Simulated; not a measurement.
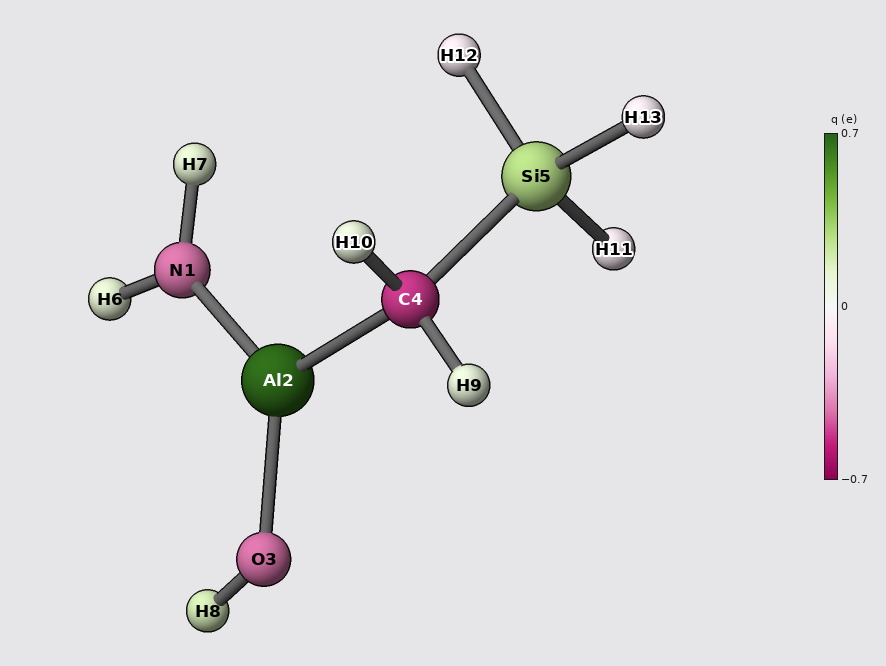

Atoms are coloured by their Mulliken charges. The geometry was computed by an optimisation with PBE-D4/def2-SVP. No frequency run is at hand to confirm it as a minimum. Level of theory: RKS PBE-D4/def2-SVP.

Give the Mulliken charges atom by atom.

```tsv
atom	value (e)
N1	−0.41
Al2	0.66
O3	−0.42
C4	−0.51
Si5	0.27
H6	0.12
H7	0.13
H8	0.18
H9	0.09
H10	0.09
H11	−0.06
H12	−0.07
H13	−0.06
```

Mulliken values depend strongly on the basis set and can even reverse the polarity of a bond.

A run of the calculation behind this (13 atoms in its input) took 45 s of wall time on 4 threads of Arm Neoverse V1. The host was shared with other jobs. The program was a development build.
